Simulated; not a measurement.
# Ta2Ru: one candidate structure, part 3 of 3

Aim: relax Ta2Ru from this start, TiSi2 type (Fddd, No. 70), and see where it ends.

DFT PBE, scalar-relativistic, plane waves, PAW. Earlier steps stand in the parts before.

### Step 4. Full relaxation

The input, input.yaml:

```yaml
crystal:
  lattice:
    - [0.0, 4.0945343132, 4.5193789438]
    - [2.7541781933, 0.0, 4.5193789438]
    - [2.7541781933, 4.0945343132, 0.0]
  atoms:
    - { symbol: Ta, position: [0.0746477737, 0.4253522263, 0.0746477737] }
    - { symbol: Ta, position: [0.4253522263, 0.0746477737, 0.4253522263] }
    - { symbol: Ta, position: [0.1753522263, 0.8246477737, 0.1753522263] }
    - { symbol: Ta, position: [0.8246477737, 0.1753522263, 0.8246477737] }
    - { symbol: Ru, position: [0.75, 0.75, 0.75] }
    - { symbol: Ru, position: [0.5, 0.5, 0.5] }
basis:
  ecutwfc: 420
kpoints:
  mp_grid: { grid: [10, 10, 10] }
hamiltonian:
  xc: pbe
scf:
  occupations: { method: gaussian, width: 0.1 }
output:
  forces: true
  stress: true
  eigenvalues: true
  write_density: true
  write_potential: true
  elf: true
  volumetric_format: npy
relax:
  adjacent_minimum: "off"
  f_tol: 0.01
  max_steps: 80
  cell: { stress_tol: 0.05 }
```

Run with:

```sh
> dft run input.yaml --threads 1 --pin off --max-ram 2560MiB --backend cpu --events-out ev --progress --plain --runs-dir out
```

What it wrote:

```text
Warning: RAYON_NUM_THREADS=1 ignored (pool sized by the plan → 1); use --threads N
Engine: dft, x86_64-unknown-linux-gnu
Pseudopotentials: kind: paw
Pseudopotential: Ta, paw, valence charge 13, recommended cutoff 420 eV (normal), Ta.paw
Pseudopotential: Ru, paw, valence charge 16, recommended cutoff 420 eV (normal), Ru.paw
Functional definition: PBE
  parameter kappa = 0.804
  parameter beta = 0.06672455060314922
  exchange = pbe_x(kappa = kappa, mu = beta*pi^2/3)
  correlation = pbe_c(beta = beta)
Crystal: 6 atoms, lattice volume = 101.931 Å³
Basis set: ecut = 420 eV, 1975 PW (Γ), exchange–correlation on 90×72×72 points (8 copies of the dense FFT grid, shifted against one another)
Bands: 51, of which v1, the nominal top of the filled ones, is band 42 counted from 1 (41 counted from 0)
Symmetry: 8 space group operations
Space group: Fddd (ITA 70), of the structure as read, at distance tolerance 4.7e-5 Å
k-points: 171 of 1000
Non-local potential: Ta, projectors of the file, l = 0: 3, l = 1: 2, l = 2: 2, l = 3: 1
Non-local potential: Ru, projectors of the file, l = 0: 3, l = 1: 2, l = 2: 2, l = 3: 1
PAW form: soft (Blöchl's): semilocal exchange-correlation on the pseudo side does not see the compensation charge
PAW one-centre angular grid: Ta, 590 points (default); XC on 64 Gauss nodes
PAW one-centre angular grid: Ru, 590 points (default); XC on 64 Gauss nodes
Initial density: superposition of atomic densities (neutral atoms: chi_scale 0, normalization atom), corrected by the library's trained network
Initial wavefunctions: pseudopotential atomic-orbital guess
Functional: x = pbe(κ = 0.804, μ = 0.2195149727645171), c = pbe(β = 0.06672455060314922)
SCF iter   1: F=—  HF=-51487.075736 eV  |F-HF|=—  |Δ(HF+E_count)|=         —  Δρ=9.09e-3  dr2=7.29e-2  ethr=1.77e-3  ⟨swp⟩=4.2  Hψ=28405  notcnv=0
preconditioner: auto → Kerker (q_TF=auto, 2.642 Å⁻¹)  [metal: Δε(μ)=0.005 eV  Ē_g=4.459 eV  σ=0.100 eV  W_gap=0.03  n_scr=26 (ndim 8)  ℏωp=22.1 eV  f_vac=0.000  D(μ)=3.14/eV (n_scr^D=18)]
SCF iter   2: F=—  HF=-51487.067941 eV  |F-HF|=—  |Δ(HF+E_count)|=   7.80e-3  Δρ=4.81e-3  dr2=1.93e-2  ethr=8.68e-5  ⟨swp⟩=1.7  Hψ=10313  notcnv=0
SCF iter   3: F=—  HF=-51487.063972 eV  |F-HF|=—  |Δ(HF+E_count)|=   3.97e-3  Δρ=7.44e-4  dr2=6.45e-4  ethr=2.29e-5  ⟨swp⟩=2.0  Hψ=11064  notcnv=0
SCF iter   4: F=—  HF=-51487.063848 eV  |F-HF|=—  |Δ(HF+E_count)|=   1.24e-4  Δρ=1.23e-4  dr2=1.26e-5  ethr=7.68e-7  ⟨swp⟩=2.1  Hψ=12524  notcnv=0
SCF iter   5: F=—  HF=-51487.063847 eV  |F-HF|=—  |Δ(HF+E_count)|=   1.20e-6  Δρ=2.73e-5  dr2=6.57e-7  ethr=1.50e-8  ⟨swp⟩=2.2  Hψ=14516  notcnv=0
SCF iter   6: F=-51487.063847 eV  HF=-51487.063847 eV  |F-HF|=6.06e-8  |Δ(HF+E_count)|=   9.10e-8  Δρ=8.48e-6  dr2=8.90e-8  ethr=1.19e-10  ⟨swp⟩=13.4  Hψ=60305  notcnv=0
SCF 1 converged in 6 iterations: F = -51487.063847 eV  dr2 = 8.90e-8
relax step   1: F+E_penalty+E_count = -51487.06384699 eV  Δ(F+E_penalty+E_count) = +0.000e0 eV  max|allowed force component| = 1.293e-2 eV/Å  Δτ_max = 0.0000 Å  P = -0.025 GPa  Ω = 101.931 Å³  (6 SCF iters, dr2 threshold 1.00e-7 eV, accepted)
Crystal: 6 atoms, lattice volume = 101.908 Å³
Basis set: ecut = 420 eV, 1983 PW (Γ), exchange–correlation on 90×72×72 points (8 copies of the dense FFT grid, shifted against one another)
Initial density: handed on by an earlier stage of this run
Initial wavefunctions: those handed on with the density
iter 1 solved again at ethr=3.98e-7 eV; its pass at ethr=3.10e-3 eV (dr2=3.34e-4 eV) is discarded
SCF iter   1: F=—  HF=-51487.063897 eV  |F-HF|=—  |Δ(HF+E_count)|=         —  Δρ=4.55e-4  dr2=3.38e-4  ethr=3.98e-7  ⟨swp⟩=2.1  Hψ=36801  notcnv=0
preconditioner: auto → Kerker (q_TF=auto, 2.642 Å⁻¹)  [metal: Δε(μ)=0.009 eV  Ē_g=4.463 eV  σ=0.100 eV  W_gap=0.05  n_scr=26 (ndim 8)  ℏωp=22.1 eV  f_vac=0.000  D(μ)=3.20/eV (n_scr^D=18)]
SCF iter   2: F=—  HF=-51487.063861 eV  |F-HF|=—  |Δ(HF+E_count)|=   3.57e-5  Δρ=2.42e-4  dr2=9.55e-5  ethr=3.98e-7  ⟨swp⟩=1.0  Hψ=8721  notcnv=0
SCF iter   3: F=—  HF=-51487.063844 eV  |F-HF|=—  |Δ(HF+E_count)|=   1.76e-5  Δρ=3.30e-5  dr2=2.12e-6  ethr=1.14e-7  ⟨swp⟩=1.9  Hψ=10306  notcnv=0
iter 4 did not close the SCF: its close was put off for the readings that it lacked (scf_convergence_deferred on its scf_iter line)
SCF iter   4: F=-51487.063843 eV  HF=-51487.063843 eV  |F-HF|=3.81e-8  |Δ(HF+E_count)|=   5.85e-7  Δρ=8.31e-6  dr2=7.43e-8  ethr=2.52e-9  ⟨swp⟩=2.0  Hψ=14443  notcnv=0
iter 5 did not close the SCF: its close was put off for the readings that it lacked (scf_convergence_deferred on its scf_iter line)
SCF iter   5: F=-51487.063843 eV  HF=-51487.063843 eV  |F-HF|=8.37e-10  |Δ(HF+E_count)|=   1.86e-8  Δρ=1.71e-6  dr2=2.29e-9  ethr=8.84e-11  ⟨swp⟩=2.0  Hψ=14896  notcnv=0
SCF iter   6: F=-51487.063843 eV  HF=-51487.063843 eV  |F-HF|=0.00e0  |Δ(HF+E_count)|=  1.38e-10  Δρ=3.04e-7  dr2=8.14e-11  ethr=2.73e-12  ⟨swp⟩=4.9  Hψ=45750  notcnv=0
SCF 2 converged in 6 iterations: F = -51487.063843 eV  dr2 = 8.14e-11
relax step   2: F+E_penalty+E_count = -51487.06384310 eV  Δ(F+E_penalty+E_count) = +3.882e-6 eV  max|allowed force component| = 1.588e-2 eV/Å  Δτ_max = 0.0018 Å  P = +0.042 GPa  Ω = 101.908 Å³  energy of the carried Pulay correction = +8.791e-6 eV  (6 SCF iters, dr2 threshold 9.62e-8 eV, rejected (line search))
Crystal: 6 atoms, lattice volume = 101.920 Å³
iter 1 solved again at ethr=1.12e-7 eV; its pass at ethr=3.10e-3 eV (dr2=9.41e-5 eV) is discarded
SCF iter   1: F=—  HF=-51487.063959 eV  |F-HF|=—  |Δ(HF+E_count)|=         —  Δρ=2.50e-4  dr2=9.63e-5  ethr=1.12e-7  ⟨swp⟩=2.7  Hψ=37368  notcnv=0
SCF iter   2: F=—  HF=-51487.063952 eV  |F-HF|=—  |Δ(HF+E_count)|=   7.26e-6  Δρ=1.36e-4  dr2=2.86e-5  ethr=1.12e-7  ⟨swp⟩=1.0  Hψ=8721  notcnv=0
SCF iter   3: F=—  HF=-51487.063943 eV  |F-HF|=—  |Δ(HF+E_count)|=   8.92e-6  Δρ=1.79e-5  dr2=5.92e-7  ethr=3.40e-8  ⟨swp⟩=2.5  Hψ=11129  notcnv=0
SCF iter   4: F=—  HF=-51487.063942 eV  |F-HF|=—  |Δ(HF+E_count)|=   9.21e-7  Δρ=4.32e-6  dr2=1.51e-8  ethr=7.05e-10  ⟨swp⟩=2.0  Hψ=14346  notcnv=0
SCF iter   5: F=—  HF=-51487.063942 eV  |F-HF|=—  |Δ(HF+E_count)|=   3.43e-9  Δρ=8.20e-7  dr2=4.87e-10  ethr=1.80e-11  ⟨swp⟩=2.0  Hψ=15045  notcnv=0
SCF iter   6: F=-51487.063942 eV  HF=-51487.063942 eV  |F-HF|=7.28e-12  |Δ(HF+E_count)|=  2.91e-11  Δρ=1.52e-7  dr2=1.93e-11  ethr=1.00e-12  ⟨swp⟩=6.0  Hψ=41445  notcnv=0
SCF 3 converged in 6 iterations: F = -51487.063942 eV  dr2 = 1.93e-11
relax step   3: F+E_penalty+E_count = -51487.06394190 eV  Δ(F+E_penalty+E_count) = -9.492e-5 eV  max|allowed force component| = 2.782e-4 eV/Å  Δτ_max = 0.0009 Å  P = +0.003 GPa  Ω = 101.920 Å³  energy of the carried Pulay correction = +4.070e-6 eV  (6 SCF iters, accepted)
Initial wavefunctions: pseudopotential atomic-orbital guess (no wavefunctions were taken with the density)
iter 1 solved again at ethr=9.16e-8 eV; its pass at ethr=3.10e-3 eV (dr2=7.70e-5 eV) is discarded
SCF iter   1: F=—  HF=-51487.063939 eV  |F-HF|=—  |Δ(HF+E_count)|=         —  Δρ=1.91e-6  dr2=7.67e-10  ethr=9.16e-8  ⟨swp⟩=3.7  Hψ=53164  notcnv=0
eigensolver tolerance schedule: the retry pair's looser diagonalisation over-reported the residual by 100403.13 of it (diagonalisation noise at an unbounded share of the residual, at the tolerance the schedule requests for it); recorded, not acted on — ethr = c·dr2/N_el stays at c = 1.0e-1
preconditioner: auto → Kerker (q_TF=auto, 2.642 Å⁻¹)  [metal: Δε(μ)=0.010 eV  Ē_g=4.462 eV  σ=0.100 eV  W_gap=0.05  n_scr=26 (ndim 8)  ℏωp=22.1 eV  f_vac=0.000  D(μ)=3.20/eV (n_scr^D=18)]
SCF iter   2: F=—  HF=-51487.063940 eV  |F-HF|=—  |Δ(HF+E_count)|=   1.83e-7  Δρ=9.46e-7  dr2=1.67e-10  ethr=1.00e-12  ⟨swp⟩=3.9  Hψ=23007  notcnv=0
iter 3 did not close the SCF: its close was put off for the readings that it lacked (scf_convergence_deferred on its scf_iter line)
SCF iter   3: F=-51487.063940 eV  HF=-51487.063940 eV  |F-HF|=2.91e-11  |Δ(HF+E_count)|=  1.02e-10  Δρ=3.95e-7  dr2=2.51e-11  ethr=1.00e-12  ⟨swp⟩=1.0  Hψ=8721  notcnv=0
iter 4 did not close the SCF: its close was put off for the readings that it lacked (scf_convergence_deferred on its scf_iter line)
SCF iter   4: F=-51487.063940 eV  HF=-51487.063940 eV  |F-HF|=2.18e-11  |Δ(HF+E_count)|=  2.91e-11  Δρ=3.64e-8  dr2=4.85e-13  ethr=1.00e-12  ⟨swp⟩=1.0  Hψ=8721  notcnv=0
iter 5 did not close the SCF: its close was put off for the readings that it lacked (scf_convergence_deferred on its scf_iter line)
SCF iter   5: F=-51487.063940 eV  HF=-51487.063940 eV  |F-HF|=2.18e-11  |Δ(HF+E_count)|=  4.37e-11  Δρ=5.49e-9  dr2=1.74e-14  ethr=1.00e-12  ⟨swp⟩=1.0  Hψ=8721  notcnv=0
iter 6 did not close the SCF: its close was put off for the readings that it lacked (scf_convergence_deferred on its scf_iter line)
SCF iter   6: F=-51487.063940 eV  HF=-51487.063940 eV  |F-HF|=2.18e-11  |Δ(HF+E_count)|=  4.37e-11  Δρ=1.92e-9  dr2=3.89e-15  ethr=1.00e-12  ⟨swp⟩=1.0  Hψ=8721  notcnv=0
SCF iter   7: F=-51487.063940 eV  HF=-51487.063940 eV  |F-HF|=2.18e-11  |Δ(HF+E_count)|=    0.00e0  Δρ=4.95e-10  dr2=1.71e-16  ethr=1.00e-12  ⟨swp⟩=2.1  Hψ=25358  notcnv=0
SCF 4 converged in 7 iterations: F = -51487.063940 eV  dr2 = 1.71e-16
relax step   4: F+E_penalty+E_count = -51487.06393952 eV  Δ(F+E_penalty+E_count) = +2.385e-6 eV  max|allowed force component| = 2.776e-4 eV/Å  Δτ_max = 0.0000 Å  P = +0.003 GPa  Ω = 101.920 Å³  stress off target by 2.42e-2 GPa  SCF on the basis re-selected at this cell (its energy is not comparable with the rows above)  (7 SCF iters)
basis re-selected at this cell: Δ(F+E_penalty+E_count) = +2.385e-6 eV, ΔP = -0.000 GPa vs the last step (what re-selecting the basis moved, of the pressure what is left beyond the Pulay correction that the steps carried, after the strain that the cell walked since its last selection, with what the two solves' SCF thresholds leave and, on support functions, any second-order correction that the steps lacked; it is no measure of the basis error at this ecutwfc). This SCF's stress stands 2.42e-2 GPa from its target on what of the cell is left free (relax.cell.stress_tol is 5.00e-2 GPa) and its largest allowed force component is 2.78e-4 eV/Å (relax.f_tol is 1.00e-2 eV/Å): within both
SCF converged after 7 iterations
Free energy (F): -51487.063940 eV
Harris-Foulkes:  -51487.063940 eV  (|F-HF|=2.18e-11)
Internal energy: -51487.047962 eV  (E = F + TS)
E sigma→0 (E₀):  -51487.055951 eV
Entropy (-TS):   -0.015978 eV (-2.663 meV/atom)
Fermi energy:    19.680047 eV
--- Per-component energies (eV) ---
  E_band       = -610.408953
  E_kinetic    = 2490.639897
  E_local      = -5211.736206  (includes V_loc(G=0)·N_el)
  E_nonlocal   = 744.722544
  E_hartree    = 1777.703062
  E_xc         = -1254.453714
  E_vxc        = -1293.906567  (∫ρ·V_xc dr)
  E_paw        = -40508.062616  (= ΣΔE_a)
  E_vpaw       = -895.534980  (= ΣTr[D̂ρ^β])
  E_aug_tail   = 0.000235  (compensation charges beyond the density's cutoff)
  E_ewald      = -9525.861164
  E_smearing   = -0.015978  (= −TS)
  E_closure    = 0.000000  (closes the sum)
  Σ components = -51487.063940   (vs F -51487.063940, Δ=0.00e0)
--- Forces (eV/Å), atoms counted from 1 ---
  atom   1  Ta     0.00000000     0.00027758    -0.00000000
  atom   2  Ta     0.00000000    -0.00027758    -0.00000000
  atom   3  Ta     0.00000000    -0.00027758    -0.00000000
  atom   4  Ta     0.00000000     0.00027758     0.00000000
  atom   5  Ru     0.00000000     0.00000000     0.00000000
  atom   6  Ru    -0.00000000     0.00000000     0.00000000
  max |Σ_I F_I| component: 2.39e-18 eV/Å
--- Stress (GPa, compression-positive) ---
        0.018522       0.000000       0.000000
        0.000000       0.014037       0.000000
        0.000000       0.000000      -0.024236
  P = ⅓ Tr σ = 0.0028 GPa (0.028 kbar)
--- Band table (eV; the first three rows and the last of 171) ---
  k-point 0: bands = ["-52.8971", "-52.8894", "-48.0512", "-47.9908", "-47.9662", "-47.9290", "-23.0133", "-22.9713", "-22.9299", "-22.8762", "-22.8738", "-22.8648", "-15.1075", "-14.8508", "-14.8292", "-14.7065", "-14.7005", "-14.5709", "-14.4416", "-14.3723", "-14.2981", "-14.2757", "-14.0545", "-13.9870", "11.5677", "14.6212", "15.7938", "16.0458", "16.2139", "16.4541", "16.5375", "16.6489", "16.6943", "17.1095", "17.1309", "17.3527", "18.0488", "18.3699", "18.8077", "18.9717", "19.1293", "19.6507", "19.7753", "20.6696", "21.0498", "21.0522", "21.0635", "21.2740", "21.9384", "22.1177", "22.6435"]
  k-point 1: bands = ["-52.8969", "-52.8896", "-48.0493", "-47.9911", "-47.9665", "-47.9306", "-23.0128", "-22.9724", "-22.9280", "-22.8784", "-22.8713", "-22.8644", "-15.0946", "-14.8866", "-14.7866", "-14.7133", "-14.6873", "-14.5697", "-14.4404", "-14.3733", "-14.3076", "-14.2782", "-14.0635", "-14.0008", "11.7049", "14.7145", "15.6195", "15.9564", "16.1204", "16.3596", "16.4704", "16.7689", "16.8632", "17.1413", "17.2127", "17.3436", "17.9230", "18.2681", "18.7967", "19.0962", "19.1335", "19.6665", "19.8889", "20.5778", "20.6183", "20.9384", "21.1590", "21.2527", "21.8965", "22.1481", "22.8144"]
  k-point 2: bands = ["-52.8965", "-52.8899", "-48.0440", "-47.9915", "-47.9675", "-47.9348", "-23.0114", "-22.9752", "-22.9232", "-22.8807", "-22.8683", "-22.8632", "-15.0600", "-14.9160", "-14.7572", "-14.7082", "-14.6499", "-14.5669", "-14.4388", "-14.3811", "-14.3314", "-14.2847", "-14.1047", "-14.0218", "12.1029", "14.9633", "15.3646", "15.8142", "15.8680", "16.0966", "16.4631", "16.8054", "16.9943", "17.0658", "17.3323", "17.5643", "17.8060", "18.1853", "18.8544", "18.8781", "19.1829", "19.5973", "20.0695", "20.3839", "20.4601", "20.6263", "21.1836", "21.2663", "21.8742", "22.1630", "23.0378"]
  k-point 170: bands = ["-52.8929", "-52.8929", "-48.0096", "-48.0096", "-47.9601", "-47.9601", "-22.9958", "-22.9958", "-22.8884", "-22.8884", "-22.8615", "-22.8615", "-14.9080", "-14.9080", "-14.6472", "-14.6472", "-14.5517", "-14.5517", "-14.4772", "-14.4772", "-14.3481", "-14.3481", "-14.2317", "-14.2317", "13.7916", "13.7916", "15.9493", "15.9493", "16.2936", "16.2936", "16.5263", "16.5263", "16.6179", "16.6179", "17.5348", "17.5348", "17.9294", "17.9294", "18.3243", "18.3243", "19.2448", "19.2448", "20.2729", "20.2729", "20.7330", "20.7330", "21.7663", "21.7663", "22.4854", "22.4854", "23.3628"]
--- Relaxed structure (3 steps of the walk, 2 accepted, 1 SCFs on fresh bases) ---
  F+E_penalty+E_count = -51487.06393952 eV   max|allowed force component| = 2.776e-4 eV/Å   (the final SCF, on the basis selected at the relaxed cell)
  cell:  # Å, volume = 101.9204 Å³
    - [0.0, 4.096211121690773, 4.516055373776941]
    - [2.754795905221716, 0.0, 4.516055373776941]
    - [2.754795905221716, 4.096211121690773, 0.0]
  atoms:
    - { symbol: Ta, position: [0.07475619944408934, 0.4252438005559106, 0.07475619944408954] }
    - { symbol: Ta, position: [0.4252438005559104, 0.07475619944408954, 0.4252438005559105] }
    - { symbol: Ta, position: [0.17524380055591054, 0.8247561994440893, 0.17524380055591054] }
    - { symbol: Ta, position: [0.8247561994440892, 0.1752438005559107, 0.8247561994440891] }
    - { symbol: Ru, position: [0.7499999999999998, 0.75, 0.7500000000000001] }
    - { symbol: Ru, position: [0.4999999999999999, 0.5, 0.5] }
```

Run time: 7.2 min. Hardware: 1 thread of Intel Xeon at 2.50GHz (Skylake/Cascade Lake), shared host; peak memory 0.88 GiB.

The steps of the relaxation:

| step | energy from step 1 (eV/cell) | largest force component (eV/Å) | pressure (GPa) | volume (Å³) |
| --- | --- | --- | --- | --- |
| 1 | 0.0000 | 0.0129 | -0.03 | 101.93 |
| 2 | 0.0000 | 0.0159 | 0.04 | 101.91 |
| 3 | -0.0001 | 0.0003 | 0.00 | 101.92 |
| 4 | -0.0001 | 0.0003 | 0.00 | 101.92 |

Step 1 is the start. Step 4 repeats the geometry before it on a plane-wave basis chosen anew for that cell, so its energy need not be comparable with the rows above. Step 2 was tried and not accepted.

Lengths and angles in the start's conventional setting:

|  | before | after | change |
| --- | --- | --- | --- |
| a (Å) | 5.508 | 5.510 | 0.0 % |
| b (Å) | 8.189 | 8.192 | 0.0 % |
| c (Å) | 9.039 | 9.032 | -0.1 % |
| volume (Å³/atom) | 16.99 | 16.99 | 0.0 % |
| shortest distance (Å) | 2.659 | 2.661 | +0.1 % |
| space group (0.01 Å) | Fddd | Fddd | same |

The run keeps the 8 symmetry operations of the start, so it could not have lowered the symmetry.

The maps below are laid out on this run's own conventional cell (a, b, c = 5.510, 8.192, 9.032 Å).

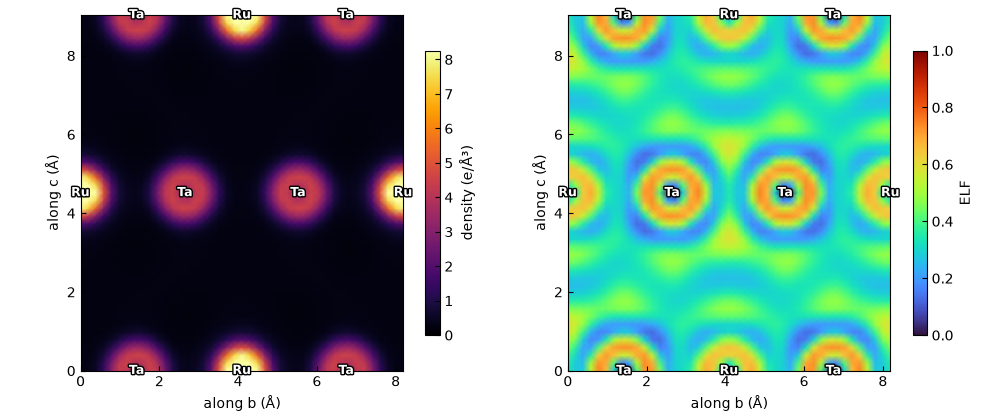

Density (left) and ELF (right) in a lattice plane of the grid's cell (edges 8.19 and 9.03 Å, at 0.000 of the third edge), which holds Ta and Ru. Only atoms in the plane are labelled; the density scale stops at 8.26 e/Å³. Both are smooth fields of the valence electrons: close to the nuclei they are not physical.

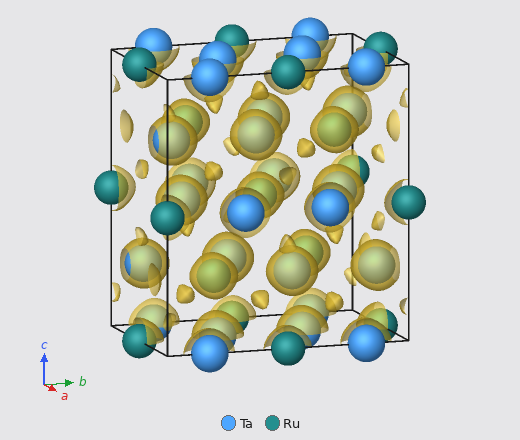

Surface of ELF = 0.53, drawn in one cell.

The highest ELF values outside the cores: 0.59 between the atoms, 1.9 Å from Ta.

### Step 5. Results

The summary covers parts 1 to 3. Changes of volume or cell count from the first structure of part 1.

Formation energies count from the elements, computed with the same settings in runs not shown here.

```
                          quantity                                                                      value
               cell (conventional)  a = 5.510 Å, b = 8.192 Å, c = 9.032 Å, α = 90.00°, β = 90.00°, γ = 90.00°
                       space group                                                              Fddd (No. 70)
                            volume                                                              16.99 Å³/atom
                   gap on the mesh                                                               none (metal)
formation energy from the elements                                                             -0.112 eV/atom
```

**Reading.** The space group stayed Fddd, and from the first guess the volume went from 14.10 to 16.99 Å³/atom. With -0.11 eV/atom it lies under the elements, which doesn't yet make it stable against other compounds of them. Spin-orbit coupling is left out for Ta.
